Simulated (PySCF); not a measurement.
C2H2BrCl2, doublet, SMILES `ClC(Cl)[CH]Br`.

Level of theory: PBE0/cc-pVDZ (PySCF), at a geometry from GFN2-xTB. No frequency check shows the geometry to be a minimum. GFN2-xTB bond lengths at metals and heavier atoms can be off by up to 0.1 Å and shapes distorted, which carries into these values. GFN2-xTB doesn't know the spin state, so this open-shell geometry is rough.

Cartesian coordinates (Å):

```
Cl1      1.9200   -1.4512   -0.0056
C2       0.8737   -0.0053   -0.2959
Cl3      1.9132    1.4568   -0.0046
C4      -0.2589   -0.0079    0.5985
Br5     -1.9806   -0.0001   -0.0559
H6       0.6078   -0.0052   -1.3532
H7      -0.1431   -0.0073    1.6666
```

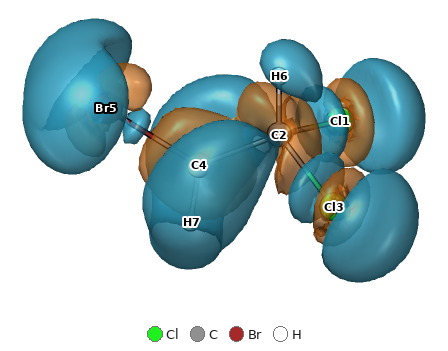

Fukui function f⁺ = ρ(N+1) − ρ(N) at fixed geometry, surfaces at ±0.015 e/Å³ (light blue positive, orange negative).

> Which atoms respond most to the addition of an electron?

f⁺ (Hirshfeld-condensed) is largest on Br5 (0.27), C4 (0.24) and Cl1 and Cl3 (0.17 each); the vertical electron affinity is 0.94 eV (to the singlet anion, which needn't be its lowest state; the anion's highest orbital has positive energy, so this value and f⁺ depend on the basis). Condensed values hint at sites of nucleophilic attack but needn't mark the atom that reacts. Shares this close don't rank the sites. Orbital relaxation makes it negative in places (0.20 e in all).

The PySCF run behind this (7 atoms in its input) took 92 s (wall time) on one thread of Intel Xeon at 2.5 GHz (Skylake/Cascade Lake). The host was shared with other jobs, which can slow a run.
